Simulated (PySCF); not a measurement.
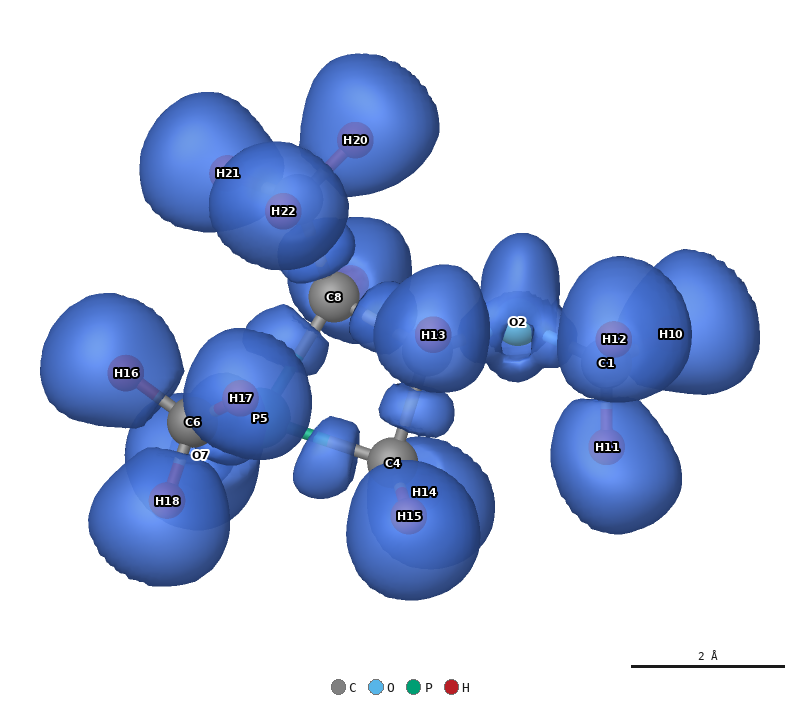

C6H13O2P. Isosurface of the ELF at 0.75 (blue), seen across its widest extent. Core shells and regions of very low density are left out.

Geometry: GFN2-xTB.

Level of theory: PBE0/pcSseg-1, SCF density, gas phase, non-relativistic (PySCF 2.14.0).

```xyz
22

C     3.0817   -0.3581    0.0569
O     2.0131    0.3451   -0.5270
C     0.7583    0.0064   -0.0040
C     0.2007   -1.3781   -0.4276
P    -1.4543   -0.6109   -0.7417
C    -2.4533   -0.7612    0.7852
O    -2.1910   -0.9003   -1.9752
C    -0.3553    0.8852   -0.6089
C    -0.7684    2.1189    0.1659
H     3.9883    0.0131   -0.4159
H     2.9969   -1.4370   -0.1143
H     3.1312   -0.1737    1.1379
H     0.7763    0.0916    1.0939
H     0.6385   -1.6952   -1.3747
H     0.2960   -2.1768    0.3040
H    -3.2633   -0.0363    0.7296
H    -1.8597   -0.5985    1.6788
H    -2.8812   -1.7622    0.7935
H    -0.0521    1.1572   -1.6250
H     0.0530    2.8326    0.1952
H    -1.6225    2.5915   -0.3156
H    -1.0433    1.8663    1.1883
```

Where are the electrons localised?

The ELF exceeds this value in three regions between bonded C–C atoms (shared pairs), three regions between bonded C–P atoms (shared pairs), 13 regions around hydrogen nuclei, one region on O in which the atom's valence shell and bonds are merged and one region wrapped around O (its lone pairs, merged into a ring or cap).

Values along some short contacts:
C–O (1.40 Å): the ELF peaks at about 0.90 between the atoms (a polar covalent bond). P–O (1.47 Å): the ELF peaks at about 0.80 between the atoms, as expected for a short, strongly polar bond.

The PBE0/pcSseg-1 NMR shielding run behind this (22 atoms in its input) took 57 s of wall time on one thread of Intel Xeon Platinum 8488C, with a peak memory of 1 GiB. The host was shared, so the time is rough.
